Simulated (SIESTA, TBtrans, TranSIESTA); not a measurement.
## Nb chain with two Al atoms in line (relaxed at zero bias, lead layers held): electron transport

Aim: how much does the transmission of Nb chain with two Al atoms in line (relaxed at zero bias, lead layers held) hang on the level of theory, and what does each level cost? The current runs along the third cell vector; the first and last atoms are layers of the leads.

Calculated with SIESTA 5.4.2, TranSIESTA 5.4.2 and TBtrans 5.4.2; PBE, numerical atomic orbitals (DZP), PseudoDojo norm-conserving files converted to PSML; other levels are named step by step, in the first sound run; inputs show where later runs differ.

### 1. The structure

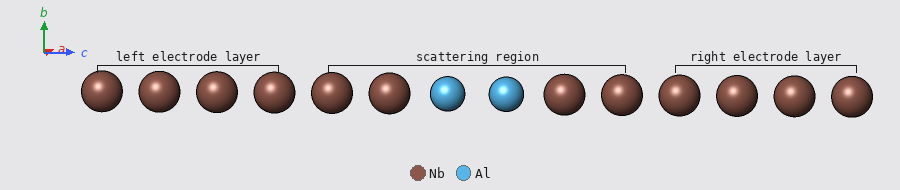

The starting structure, seen from the side, with the c axis across the page (niobium brown, aluminium blue).

The cell holds 14 atoms: 12 Nb and 2 Al. Cell: a = 9.000 Å, b = 9.000 Å, c = 32.998 Å, α = 90.0°, β = 90.0°, γ = 90.0°. Regions: left electrode layer, 4 atoms (4 Nb); scattering region, 6 atoms (4 Nb and 2 Al); right electrode layer, 4 atoms (4 Nb). Vacuum lies along a and b. The structure's axis is c.

Coordinates:

```cif
data_structure
_symmetry_space_group_name_H-M 'P 1'
_symmetry_Int_Tables_number 1
_cell_length_a 9.0000
_cell_length_b 9.0000
_cell_length_c 32.9982
_cell_angle_alpha 90.000
_cell_angle_beta 90.000
_cell_angle_gamma 90.000
_cell_volume 2672.85
loop_
_atom_site_label
_atom_site_type_symbol
_atom_site_fract_x
_atom_site_fract_y
_atom_site_fract_z
_atom_site_occupancy
Nb1 Nb 0.50000 0.50000 0.03561 1
Nb2 Nb 0.50000 0.50000 0.10682 1
Nb3 Nb 0.50000 0.50000 0.17804 1
Nb4 Nb 0.50000 0.50000 0.24926 1
Nb5 Nb 0.50000 0.50000 0.32047 1
Nb6 Nb 0.50000 0.50000 0.39169 1
Al7 Al 0.50000 0.50000 0.46363 1
Al8 Al 0.50000 0.50000 0.53637 1
Nb9 Nb 0.50000 0.50000 0.60831 1
Nb10 Nb 0.50000 0.50000 0.67953 1
Nb11 Nb 0.50000 0.50000 0.75074 1
Nb12 Nb 0.50000 0.50000 0.82196 1
Nb13 Nb 0.50000 0.50000 0.89318 1
Nb14 Nb 0.50000 0.50000 0.96439 1
```

### 2. Relaxation with the leads held

The cell was put together by a script, and a conductance hangs on how the channel binds, so the channel relaxes first, in a cell of fixed length. The input lists the atoms that are held; the electrode layers are among them, since they must match the electrode run.

File RELAX.fdf:

```
SystemLabel RELAX
NumberOfAtoms 14
NumberOfSpecies 2
%block ChemicalSpeciesLabel
  1 41 Nb
  2 13 Al
%endblock ChemicalSpeciesLabel
LatticeConstant 1.0 Ang
%block LatticeVectors
  9.000000 0.000000 0.000000
  0.000000 9.000000 0.000000
  0.000000 0.000000 32.998200
%endblock LatticeVectors
AtomicCoordinatesFormat Ang
%block AtomicCoordinatesAndAtomicSpecies
  4.500000 4.500000 1.175000 1
  4.500000 4.500000 3.525000 1
  4.500000 4.500000 5.875000 1
  4.500000 4.500000 8.225000 1
  4.500000 4.500000 10.575000 1
  4.500000 4.500000 12.925000 1
  4.500000 4.500000 15.299100 2
  4.500000 4.500000 17.699100 2
  4.500000 4.500000 20.073200 1
  4.500000 4.500000 22.423200 1
  4.500000 4.500000 24.773200 1
  4.500000 4.500000 27.123200 1
  4.500000 4.500000 29.473200 1
  4.500000 4.500000 31.823200 1
%endblock AtomicCoordinatesAndAtomicSpecies
XC.Functional GGA
XC.Authors PBE
PAO.BasisSize DZP
PAO.EnergyShift 0.01 Ry
PAO.SplitNorm 0.15
Mesh.Cutoff 300 Ry
ElectronicTemperature 800 K
Spin non-polarized
MaxSCFIterations 100
SCF.MustConverge false
SCF.DM.Tolerance 0.0002
SCF.H.Tolerance 0.002 eV
SCF.Mixer.Method Pulay
SCF.Mixer.Weight 0.1
SCF.Mixer.History 10
WriteMullikenPop 1
%block kgrid.MonkhorstPack
  1 0 0 0.0
  0 1 0 0.0
  0 0 3 0.0
%endblock kgrid.MonkhorstPack
MD.TypeOfRun Broyden
MD.Steps 40
MD.MaxForceTol 0.05 eV/Ang
MD.MaxDispl 0.15 Ang
Geometry.Must.Converge false
WriteForces true
WriteMDXmol true
%block Geometry.Constraints
  atom [1 -- 4]
  atom [11 -- 14]
%endblock Geometry.Constraints
```

Command:

```sh
> OMP_NUM_THREADS=1 mpirun -n 4 siesta RELAX.fdf > relax.out
```

Log:

```text
[set-up: chosen lines alone; mixer, timer, moment and ruler lines and repeats of a warning are left out throughout]
                           *  WELCOME TO SIESTA  *
reinit: Reading from file RELAX.fdf
reinit: System Label: RELAX
Semicore shell(s) with  8 electrons included in the valence for Nb
%block PAO.Basis                 # Define Basis set
# WARNING: This information might be incomplete!
Nb                    5                    # Species label, number of l-shells
 n=4   0   1                         # n, l, Nzeta
   3.051
   1.000
 n=5   0   2                         # n, l, Nzeta
   7.969      5.996
   1.000      1.000
 n=4   1   1                         # n, l, Nzeta
   3.497
   1.000
 n=5   1   1                         # n, l, Nzeta
   7.969
   1.000
 n=4   2   2                         # n, l, Nzeta
   6.142      4.248
   1.000      1.000
Al                    2                    # Species label, number of l-shells
 n=3   0   2                         # n, l, Nzeta
   6.130      4.449
   1.000      1.000
 n=3   1   2 P   1                   # n, l, Nzeta, Polarization, NzetaPol
   7.969      5.883
   1.000      1.000
%endblock PAO.Basis
siesta: System type = chain
initatomlists: Number of atoms, orbitals, and projectors:     14   254   252
redata: Spin configuration                          = none
redata: Mesh Cutoff                                 =   300.0000 Ry
redata: Max. number of SCF Iter                     =      100
Total number of electrons:   162.000000
siesta: k-grid: Number of k-points = 2
  [ 1 -- 4 ]
  [ 11 -- 14 ]
                        Begin Broyden opt. move =      0
Attempting to read DM from file... Failed...
InitMesh: MESH = 96 x 96 x 360 = 3317760
InitMesh: Mesh cutoff (required, used) =   300.000   314.456 Ry
[...]
iscf     Eharris(eV)        E_KS(eV)     FreeEng(eV)     dDmax    Ef(eV) dHmax(eV)
   scf:    1   -20143.868375   -20316.470700   -20317.097837  1.390924 -2.085530 28.135840
   scf:    2   -18455.011804   -19813.682364   -19814.144648  0.922628 -2.861414 75.846003
   scf:    3   -19783.770224   -20301.270775   -20301.698768  1.250682 -2.663266 36.647329
   scf:    4   -20335.928943   -20381.209591   -20381.904166  0.693935 -2.783514 10.189316
   scf:    5   -20368.318316   -20383.862444   -20384.486517  0.352142 -2.987138  6.495381
   scf:    6   -20384.252453   -20389.405676   -20390.071496  0.300020 -3.114660  4.797486
   scf:    7   -20384.884715   -20390.003062   -20390.653169  0.166150 -3.407781  4.953491
   scf:    8   -20389.661747   -20391.563137   -20392.217541  0.156787 -3.508589  2.394068
   scf:    9   -20390.201411   -20391.662506   -20392.298412  0.090825 -3.501144  2.411922
   scf:   10   -20386.344738   -20389.562525   -20390.187661  0.074200 -3.502698  5.839581
   scf:   11   -20392.253839   -20391.408497   -20392.052372  0.057061 -3.477062  3.288203
   scf:   12   -20392.107534   -20391.959773   -20392.609080  0.047956 -3.498785  1.640076
[... 185 or more further cycles, with the geometry moves between them ...]
   scf:    3   -20506.140792   -20391.313364   -20392.022197  1.184006 -3.431773  3.783905
   scf:    4   -20393.466214   -20392.727993   -20393.436371  0.046875 -3.431936  1.712032
   scf:    5   -20392.864156   -20392.798893   -20393.507265  0.003810 -3.431981  1.437420
   scf:    6   -20392.845961   -20392.822779   -20393.531121  0.001282 -3.432006  1.373372
   scf:    7   -20392.896548   -20393.013120   -20393.719473  0.024476 -3.432884  0.327862
   scf:    8   -20393.003993   -20393.021707   -20393.728622  0.007017 -3.433034  0.178629
   scf:    9   -20393.000318   -20393.012609   -20393.719672  0.003041 -3.433689  0.343257
   scf:   10   -20393.025935   -20393.024982   -20393.731590  0.004832 -3.434997  0.008789
   scf:   11   -20393.021308   -20393.023700   -20393.730370  0.001364 -3.435052  0.105615
   scf:   12   -20393.025263   -20393.024604   -20393.731226  0.000710 -3.435071  0.058304
   scf:   13   -20393.025131   -20393.025062   -20393.731599  0.000920 -3.435049  0.003283
   scf:   14   -20393.025072   -20393.025068   -20393.731599  0.000090 -3.435026  0.001783
SCF Convergence by DM+H criterion
max |DM_out - DM_in|         :     0.0000898102
max |H_out - H_in|      (eV) :     0.0017831543
SCF cycle converged after 14 iterations
[...]
siesta: E_KS(eV) =           -20393.0251
[...]
Max    0.009559    constrained
[...]
outcoor: Relaxed atomic coordinates (Ang):
[...]
siesta: Final energy (eV):
siesta:  Band Struct. =   -4191.130294
siesta:       Kinetic =    6072.213378
siesta:       Hartree =   15308.407652
siesta:         Edftu =       0.000000
siesta:       Eso     =       0.000000
siesta:    Ext. field =       0.000000
siesta:         Exch. =   -4010.601083
siesta:         Corr. =    -288.446355
siesta:     Bulk bias =       0.000000
siesta:   Exch.-corr. =   -4299.047438
siesta:  Ion-electron =  -37629.865695
siesta:       Ion-ion =     155.267035
siesta:       Ekinion =       0.000000
siesta: D3 dispersion =       0.000000
siesta:         Total =  -20393.025068
siesta:         Fermi =      -3.435026
siesta: Atomic forces (eV/Ang):
siesta:      1   -0.000000   -0.000000    0.536546
siesta:      2   -0.000000    0.000000   -0.852105
siesta:      3   -0.000000   -0.000000    1.544686
siesta:      4   -0.000000    0.000000   -2.301216
siesta:      5   -0.000000   -0.000000    0.009477
siesta:      6    0.000000   -0.000000    0.002307
siesta:      7   -0.000000    0.000000   -0.000710
siesta:      8   -0.000000    0.000000    0.000809
siesta:      9   -0.000000    0.000000   -0.002341
siesta:     10    0.000000   -0.000000   -0.009559
siesta:     11   -0.000000    0.000000    2.301227
siesta:     12    0.000000   -0.000000   -1.544486
siesta:     13   -0.000000   -0.000000    0.852232
siesta:     14    0.000000    0.000000   -0.536823
siesta: ----------------------------------------
siesta:    Tot   -0.000000   -0.000000    0.000043
[...]
WARNING: BASIS_ENTHALPY and BASIS_HARRIS_ENTHALPY files are deprecated. They will be removed in future releases.
[...]
Mulliken Atomic Populations:
Atom #   charge [q] valence [e]  Species
     1     0.003784   12.996216  Nb
     2    -0.010238   13.010238  Nb
     3     0.001481   12.998519  Nb
     4     0.032974   12.967026  Nb
     5    -0.116517   13.116517  Nb
     6    -0.009454   13.009454  Nb
     7     0.097922    2.902078  Al
     8     0.097926    2.902074  Al
     9    -0.009414   13.009414  Nb
    10    -0.116505   13.116505  Nb
    11     0.032920   12.967080  Nb
    12     0.001466   12.998534  Nb
    13    -0.010177   13.010177  Nb
    14     0.003830   12.996170  Nb
--------------------
 Total    -0.000000
[...]
Job completed
Job completed
```

Wall time 3.5 min (4 MPI ranks of Arm Neoverse V2, shared host); peak memory 1.2 GiB.

Step by step:

```csv
step,energy less that of the first step (eV)
1,0.0000
2,-0.6283
3,-0.6525
4,-0.8473
5,-0.8628
6,-0.8607
7,-0.8962
8,-0.9001
```

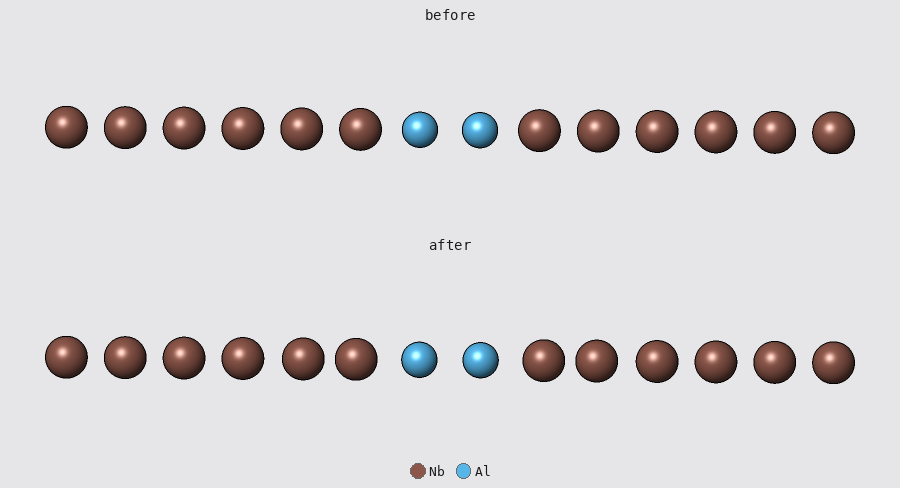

The structure before and after the relaxation, drawn at the same scale.

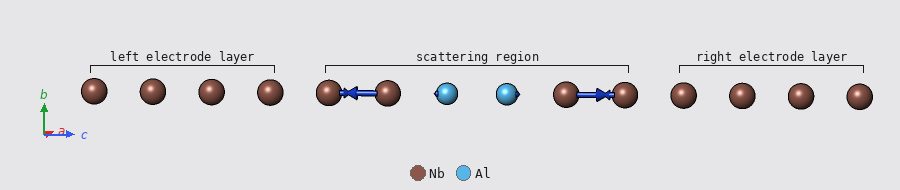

Displacements in the relaxation, exaggerated; the longest in the cell stands for 0.17 Å.

The atoms that moved most (Å):

```csv
atom,dx,dy,dz,length
Nb9,0.000,0.000,0.173,0.173
Nb6,0.000,0.000,-0.173,0.173
Nb5,0.000,0.000,0.063,0.063
Nb10,0.000,0.000,-0.063,0.063
Al8,0.000,0.000,0.024,0.024
Al7,0.000,0.000,-0.024,0.024
```

The relaxed structure:

```xyz
14
Lattice="9.0000 0.0000 0.0000 0.0000 9.0000 0.0000 0.0000 0.0000 32.9982" Properties=species:S:1:pos:R:3
Nb    4.5000    4.5000    1.1750
Nb    4.5000    4.5000    3.5250
Nb    4.5000    4.5000    5.8750
Nb    4.5000    4.5000    8.2250
Nb    4.5000    4.5000   10.6377
Nb    4.5000    4.5000   12.7515
Al    4.5000    4.5000   15.2749
Al    4.5000    4.5000   17.7233
Nb    4.5000    4.5000   20.2467
Nb    4.5000    4.5000   22.3606
Nb    4.5000    4.5000   24.7732
Nb    4.5000    4.5000   27.1232
Nb    4.5000    4.5000   29.4732
Nb    4.5000    4.5000   31.8232
```

This step gave:

```yaml
free_energy: -20393.7316 eV
fermi_energy: -3.435 eV
orbitals: 254
largest_force_component_on_a_free_atom: 0.009559 eV/Å
geometry_steps: 9
```

The path lists 8 of the run's 9 geometries; the energy of the last one is missing from the table. From the first geometry to the last the energy changes by -0.903 eV.

### 3. Bulk run of the lead

This step: PBE, numerical atomic orbitals (DZP), PseudoDojo norm-conserving files converted to PSML; periodic bulk run (SIESTA 5.4.2).

System of this step: principal layer of the lead. The cell holds 4 atoms: 4 Nb. Cell: a = 9.000 Å, b = 9.000 Å, c = 9.400 Å, α = 90.0°, β = 90.0°, γ = 90.0°. Vacuum lies along a and b. The structure's axis is c.

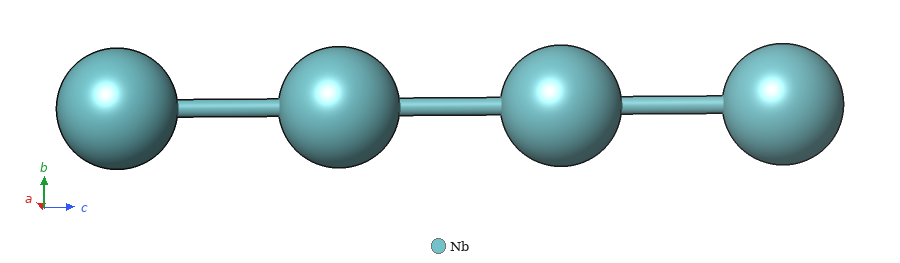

The cell of this step (niobium teal).

First the electrode alone: a periodic run of one principal layer, saved for the self-energies. Its Fermi level is the reference for all that follows.

File ELEC.fdf:

```
SystemLabel ELEC
NumberOfAtoms 4
NumberOfSpecies 2
%block ChemicalSpeciesLabel
  1 41 Nb
  2 13 Al
%endblock ChemicalSpeciesLabel
LatticeConstant 1.0 Ang
%block LatticeVectors
  9.000000 0.000000 0.000000
  0.000000 9.000000 0.000000
  0.000000 0.000000 9.400000
%endblock LatticeVectors
AtomicCoordinatesFormat Ang
%block AtomicCoordinatesAndAtomicSpecies
  4.500000 4.500000 1.175000 1
  4.500000 4.500000 3.525000 1
  4.500000 4.500000 5.875000 1
  4.500000 4.500000 8.225000 1
%endblock AtomicCoordinatesAndAtomicSpecies
XC.Functional GGA
XC.Authors PBE
PAO.BasisSize DZP
PAO.EnergyShift 0.01 Ry
PAO.SplitNorm 0.15
Mesh.Cutoff 300 Ry
ElectronicTemperature 300 K
Spin non-polarized
MaxSCFIterations 200
SCF.MustConverge true
SCF.DM.Tolerance 0.0001
SCF.H.Tolerance 0.001 eV
SCF.Mixer.Method Pulay
SCF.Mixer.Weight 0.1
SCF.Mixer.History 10
WriteMullikenPop 1
%block kgrid.MonkhorstPack
  1 0 0 0.0
  0 1 0 0.0
  0 0 32 0.0
%endblock kgrid.MonkhorstPack
Diag.ParallelOverK true
TS.HS.Save true
TS.DE.Save true
```

Command:

```sh
> OMP_NUM_THREADS=1 mpirun -n 4 siesta ELEC.fdf > dzp.lead.out
```

Log:

```text
[set-up: chosen lines alone; mixer, timer, moment and ruler lines and repeats of a warning are left out throughout]
                           *  WELCOME TO SIESTA  *
reinit: Reading from file ELEC.fdf
reinit: System Label: ELEC
Semicore shell(s) with  8 electrons included in the valence for Nb
%block PAO.Basis                 # Define Basis set
# WARNING: This information might be incomplete!
Nb                    5                    # Species label, number of l-shells
 n=4   0   1                         # n, l, Nzeta
   3.051
   1.000
 n=5   0   2                         # n, l, Nzeta
   7.969      5.996
   1.000      1.000
 n=4   1   1                         # n, l, Nzeta
   3.497
   1.000
 n=5   1   1                         # n, l, Nzeta
   7.969
   1.000
 n=4   2   2                         # n, l, Nzeta
   6.142      4.248
   1.000      1.000
Al                    2                    # Species label, number of l-shells
 n=3   0   2                         # n, l, Nzeta
   6.130      4.449
   1.000      1.000
 n=3   1   2 P   1                   # n, l, Nzeta, Polarization, NzetaPol
   7.969      5.883
   1.000      1.000
%endblock PAO.Basis
siesta: System type = chain
initatomlists: Number of atoms, orbitals, and projectors:      4    76    72
redata: Spin configuration                          = none
redata: Mesh Cutoff                                 =   300.0000 Ry
redata: Max. number of SCF Iter                     =      200
Total number of electrons:    52.000000
siesta: k-grid: Number of k-points = 17
Attempting to read DM from file... Failed...
InitMesh: MESH = 96 x 96 x 100 = 921600
InitMesh: Mesh cutoff (required, used) =   300.000   312.785 Ry
[...]
iscf     Eharris(eV)        E_KS(eV)     FreeEng(eV)     dDmax    Ef(eV) dHmax(eV)
   scf:    1    -6742.760005    -6754.116132    -6754.144849  0.509212 -2.028372  6.884600
   scf:    2    -6756.421446    -6755.310742    -6755.337746  0.124149 -2.369790  5.307993
   scf:    3    -6758.051488    -6757.118844    -6757.142794  0.349360 -3.497974  0.328223
   scf:    4    -6757.192701    -6757.179831    -6757.203974  0.047620 -3.401810  0.443006
   scf:    5    -6757.211281    -6757.197396    -6757.220281  0.015569 -3.463782  0.134806
   scf:    6    -6757.198159    -6757.198123    -6757.222091  0.007543 -3.437644  0.047158
   scf:    7    -6757.198653    -6757.198399    -6757.222232  0.002112 -3.446055  0.022297
   scf:    8    -6757.198501    -6757.198451    -6757.222223  0.000320 -3.445084  0.026460
   scf:    9    -6757.198523    -6757.198496    -6757.222267  0.001519 -3.451424  0.004889
   scf:   10    -6757.198508    -6757.198502    -6757.222268  0.000342 -3.452859  0.000146
mix: Pulay -- inversion failed, > SVD [rank/size] 4 / 9
   scf:   11    -6757.198504    -6757.198503    -6757.222268  0.000004 -3.452878  0.000093
SCF Convergence by DM+H criterion
max |DM_out - DM_in|         :     0.0000043789
max |H_out - H_in|      (eV) :     0.0000928584
SCF cycle converged after 11 iterations
[...]
siesta: E_KS(eV) =            -6757.1985
[...]
Max    0.000000    constrained
[...]
siesta: Final energy (eV):
siesta:  Band Struct. =   -1385.607416
siesta:       Kinetic =    2005.656780
siesta:       Hartree =    4784.971563
siesta:         Edftu =       0.000000
siesta:       Eso     =       0.000000
siesta:    Ext. field =       0.000000
siesta:         Exch. =   -1319.795675
siesta:         Corr. =     -93.939598
siesta:     Bulk bias =       0.000000
siesta:   Exch.-corr. =   -1413.735273
siesta:  Ion-electron =  -11896.804921
siesta:       Ion-ion =    -237.286651
siesta:       Ekinion =       0.000000
siesta: D3 dispersion =       0.000000
siesta:         Total =   -6757.198503
siesta:         Fermi =      -3.452878
[...]
WARNING: BASIS_ENTHALPY and BASIS_HARRIS_ENTHALPY files are deprecated. They will be removed in future releases.
[...]
Mulliken Atomic Populations:
Atom #   charge [q] valence [e]  Species
     1    -0.000000   13.000000  Nb
     2    -0.000000   13.000000  Nb
     3     0.000000   13.000000  Nb
     4     0.000000   13.000000  Nb
--------------------
 Total     0.000000
[...]
Job completed
Job completed
```

Wall time 4.6 s (4 MPI ranks); peak memory 0.79 GiB.

Numbers from this step:

```
free energy                                    : -6757.2223 eV
Fermi energy                                   : -3.453 eV
orbitals                                       : 76
largest coupling past the next principal layer : 0 eV
```

SIESTA lists orbital radii in bohr. The longest on the lead's atoms, 7.97 bohr, is 4.22 Å, so two such orbitals overlap up to 8.43 Å; the nearest atoms of layers two apart are 11.75 Å apart. The projectors of the pseudopotentials let the Hamiltonian reach a little farther than the overlap.

A principal layer may touch only the next one. The stored Hamiltonian has no element past the next layer.

[end of part 1 of 4]

[Logs are printed without paths, hosts, clocks, repeated set-up lines and the standing remarks that a program may print on its own settings, such as how far it seeks lower states.]

[Hosts, paths, dates, database ids (printed as entryN), source tags and the programs' standing remarks are cut or masked in the printed files.]

[The hand estimate by Mott's formula is printed only where it lies within 25 % of the full integral.]
